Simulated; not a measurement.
# C$_{3}$H$_{7}$ClMgO: what the fields show

```xyz
13

C    -0.5349   -0.3003    1.4251
C     0.4610    0.0292    0.3205
C     0.8490   -1.2113   -0.4737
Cl   -1.7327    3.5999   -2.9903
Mg   -0.8084    2.1504   -1.6217
O    -0.0471    1.0057   -0.5184
H    -0.1266   -1.0385    2.1330
H    -1.4606   -0.7140    0.9918
H    -0.7964    0.6080    1.9891
H     1.3821    0.4169    0.8058
H    -0.0413   -1.6484   -0.9557
H     1.3037   -1.9802    0.1705
H     1.5726   -0.9516   -1.2614
```

Geometry: PBE0-D4/def2-SVP.

These are results of isolated molecule in a Gaussian basis; Kohn-Sham density functional theory, functional PBE0, not measurements.

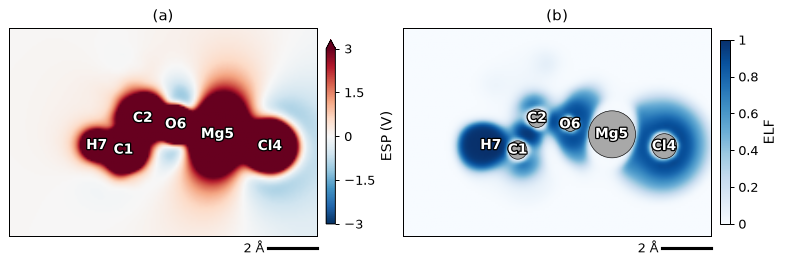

Figure 1. (a) molecular electrostatic potential; (b) electron localisation function on the plane of atoms C2, C1 and H7. Grey discs cover the atomic cores in the ELF map.

What do the fields say about this system?

The plane passes through C, Cl, Mg, O and H nuclei.
C–O (1.38 Å): the ELF peaks at about 0.90 between the atoms, as expected for a polar covalent bond.
C–C (1.52 Å): the ELF peaks at about 0.95 between the atoms, as expected for localised, covalent bonding.
Mg–O (1.76 Å): the ELF peaks at about 0.80 in the valence shell of O, 0.6 Å from its nucleus, and is about 0.15 at the midpoint (an ionic contact with no shared pair).
Mg–Cl (2.20 Å): the ELF peaks at about 0.85 in the valence shell of Cl, 0.9 Å from its nucleus, and falls to about 0.05 next to Mg; an ionic contact with no shared pair.
C–H (1.10 Å): the ELF climbs to about 1 towards the hydrogen, as it does in any bond to H: an ordinary covalent bond to hydrogen.
In this plane, outside the dense part of the molecule, the potential is most negative (−1.1 V) near O6.

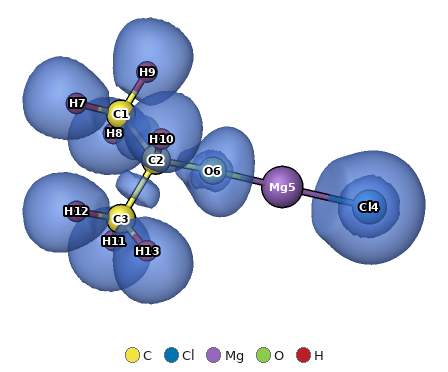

Figure 2. Isosurface of the ELF at 0.75 (blue), seen at a tilt. Only the valence region is drawn (cores and ρ < 0.01 e/Å³ removed).

Describe the localisation domains.

The surface consists of two regions between bonded C–C atoms (shared pairs), seven regions around hydrogen nuclei, one region on O in which the atom's valence shell and bonds are merged and one region wrapped around Cl (its valence shell).

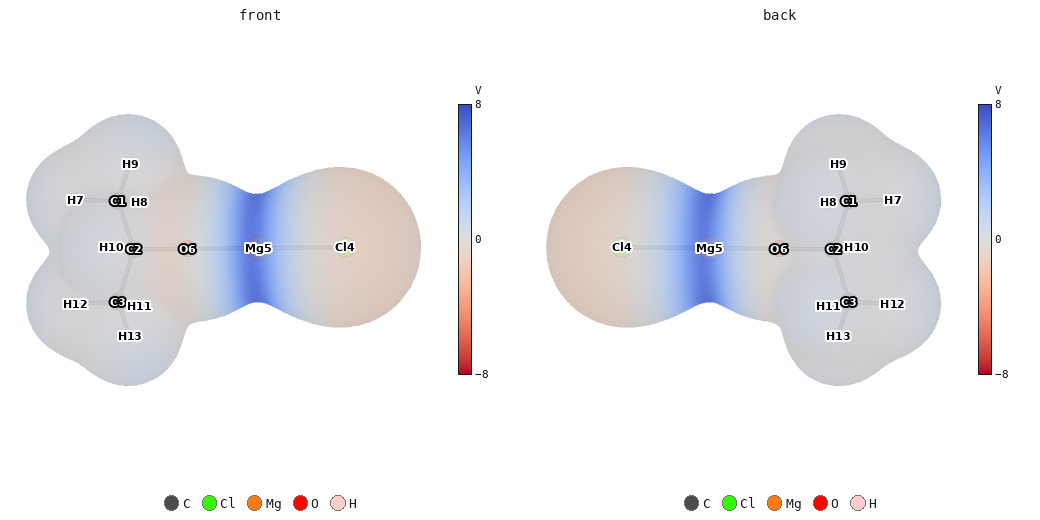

Figure 3. The electrostatic potential painted on the density surface at 0.002 e/bohr³, seen from the front and from behind; the colour scale runs from red (negative) to blue (positive).

Where is the surface potential most negative and most positive?

The most negative region (about −0.9 V) lies over Cl4, the most positive (about +6.3 V) over Mg5.

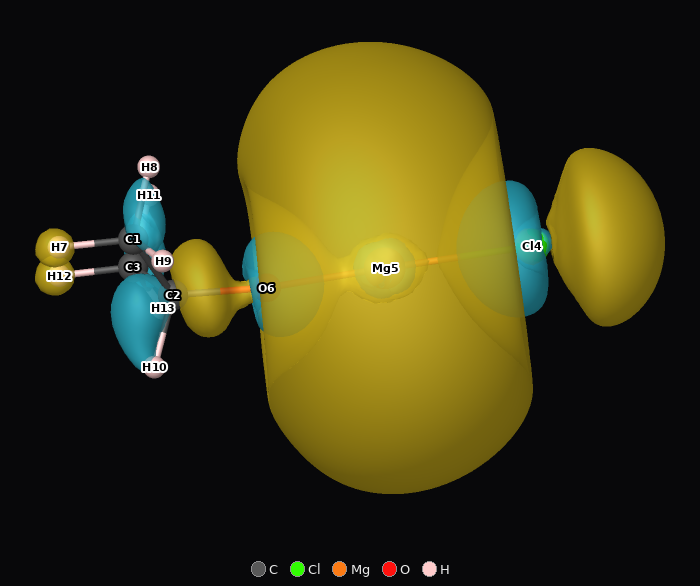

Figure 4. One frontier orbital at ±0.04 Å⁻³ᐟ² (yellow and cyan are the two phases), seen from one side.

Which orbital is it: HOMO or LUMO?

The LUMO, at −1.42 eV. By Hirshfeld shares it lies mainly on Mg5 (about 75 %) and Cl4 (about 15 %).

Cost: the run behind this (13 atoms in its input) took 6.9 s of wall time on 2 threads of Intel Xeon Platinum 8375C (Ice Lake). The command was `dft run input.yaml --threads 2 --pin off --max-ram 6090MiB --events-out events.jsonl --progress --plain --runs-dir runs`. The host was shared with other jobs. The program was a development build.
